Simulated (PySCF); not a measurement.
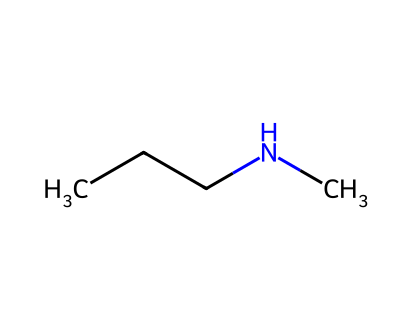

Question: Write the SMILES.

Answer: CCCNC

Question: What is the molecular formula?

Answer: C4H11N.

More results for the same structure follow; atom numbers are the same in all pictures, views and colours differ. Computed geometry: GFN2-xTB optimisation. No frequency run is at hand to confirm it as a minimum.

**Electronic properties**

No frequency run is at hand to confirm it as a minimum. Properties computed with PBE0/pcSseg-1, gas phase (PySCF 2.14.0).

Question: Estimate the dipole moment.

Answer: 0.96 D.

Question: Give the HOMO energy (Kohn–Sham orbital) at this level.

Answer: −6.28 eV.

Question: Estimate the HOMO–LUMO gap.

Answer: 7.84 eV.

**Bond orders**

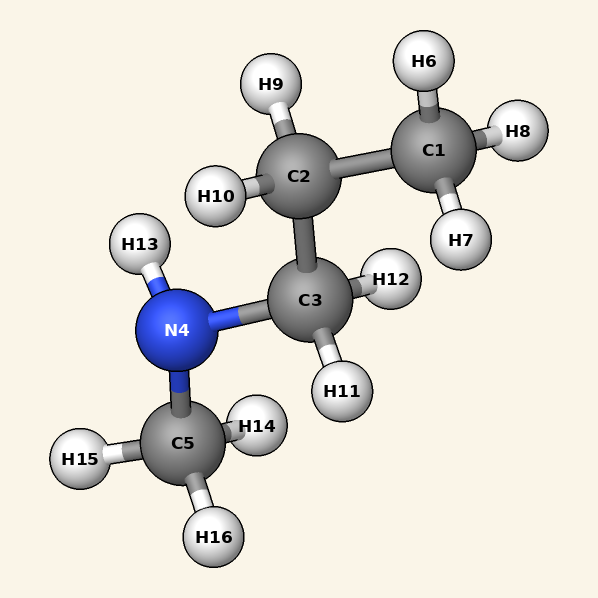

Every bond is drawn as one stick. No frequency run is at hand to confirm it as a minimum. Method: PBE0/pcSseg-1 (PySCF 2.14.0).

List the Mayer bond orders of C1–C2, C2–C3, C3–N4, N4–C5 (bonds between heavy atoms, one of each equivalent set).

| bond | Mayer order | length (Å) |
| --- | --- | --- |
| C1–C2 | 1.06 | 1.523 |
| C2–C3 | 1.03 | 1.525 |
| C3–N4 | 0.98 | 1.451 |
| N4–C5 | 1.00 | 1.447 |

**NMR shielding**

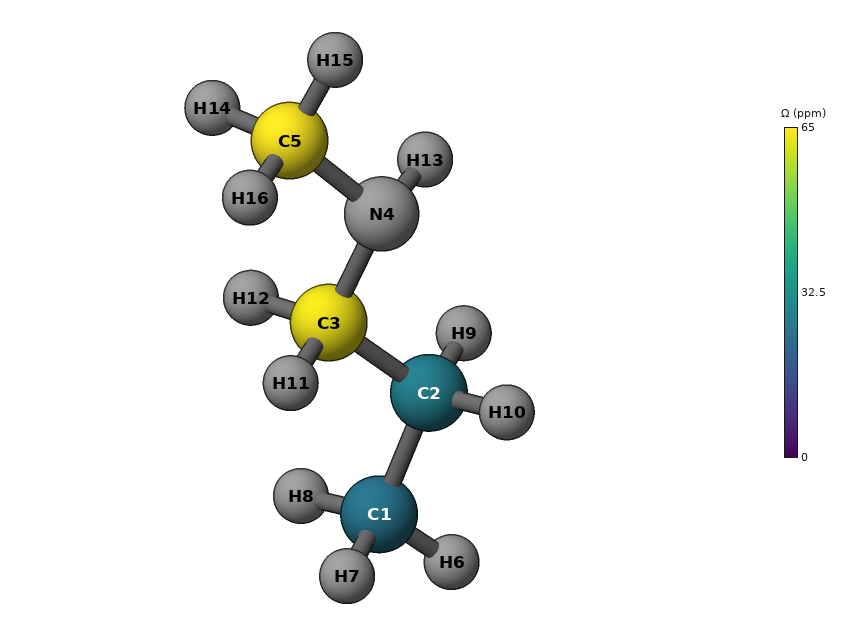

The C atoms are coloured by the span of their shielding tensor. No frequency run is at hand to confirm it as a minimum. Level of theory: GIAO PBE0/pcSseg-1 NMR shielding, non-relativistic, gas phase (PySCF 2.14.0). Principal shieldings σ11 ≤ σ22 ≤ σ33, span Ω = σ33 − σ11, skew κ = 3(σiso − σ22)/Ω.

Give the shielding tensors of the C atoms.

```tsv
atom	σ11	σ22	σ33	σiso	Ω	κ
C1	162.5	167.7	188.0	172.7	25.5	0.59
C2	143.9	158.3	172.1	158.1	28.1	−0.02
C3	99.3	117.1	162.9	126.4	63.6	0.44
C5	120.3	134.4	184.9	146.5	64.5	0.56
```

Shieldings and span in ppm.

The PBE0/pcSseg-1 NMR shielding run behind this (16 atoms in its input) took 9 s (wall time) on one thread (processor not recorded).
